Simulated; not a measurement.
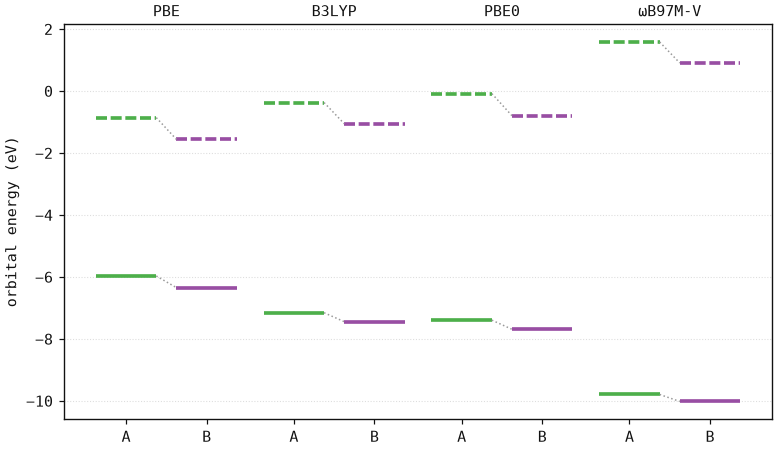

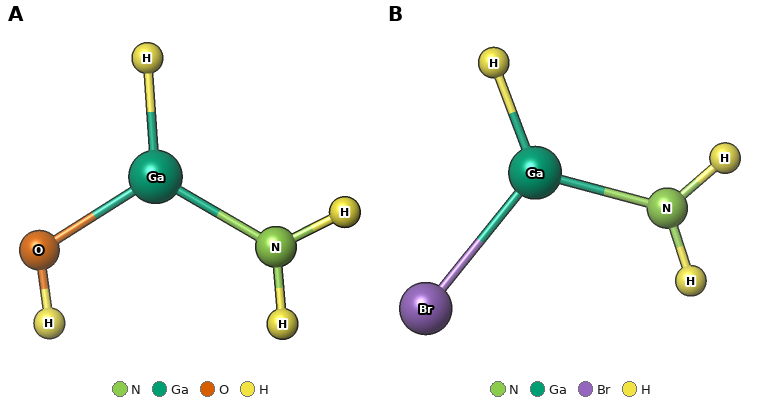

One change: A, GaNH₄O (SMILES [NH2][GaH][OH]), becomes B, GaNH₃Br (SMILES [NH2][GaH][Br]). OH on Ga is replaced by Br. HOMO (solid) and LUMO (dashed) computed in def2-TZVPP at PBE0-D4/def2-TZVP geometries, both minima by their frequencies, gas phase. Empty levels above zero depend strongly on the basis.

What does the change do to HOMO and LUMO?

PBE: the HOMO falls by 0.38 eV, the LUMO falls by 0.70 eV, and the separation goes from 5.11 to 4.79 eV. B3LYP: the HOMO falls by 0.29 eV, the LUMO falls by 0.68 eV, and the separation goes from 6.78 to 6.39 eV. PBE0: the HOMO falls by 0.30 eV, the LUMO falls by 0.71 eV, and the separation goes from 7.31 to 6.89 eV. ωB97M-V: the HOMO falls by 0.23 eV, the LUMO falls by 0.68 eV, and the separation goes from 11.38 to 10.92 eV.

Do the functionals agree on the effect?

They agree on the direction for both levels; the HOMO shift lies between −0.38 and −0.23 eV and the LUMO shift between −0.71 and −0.68 eV, while the separations themselves differ by up to 6.3 eV between functionals.
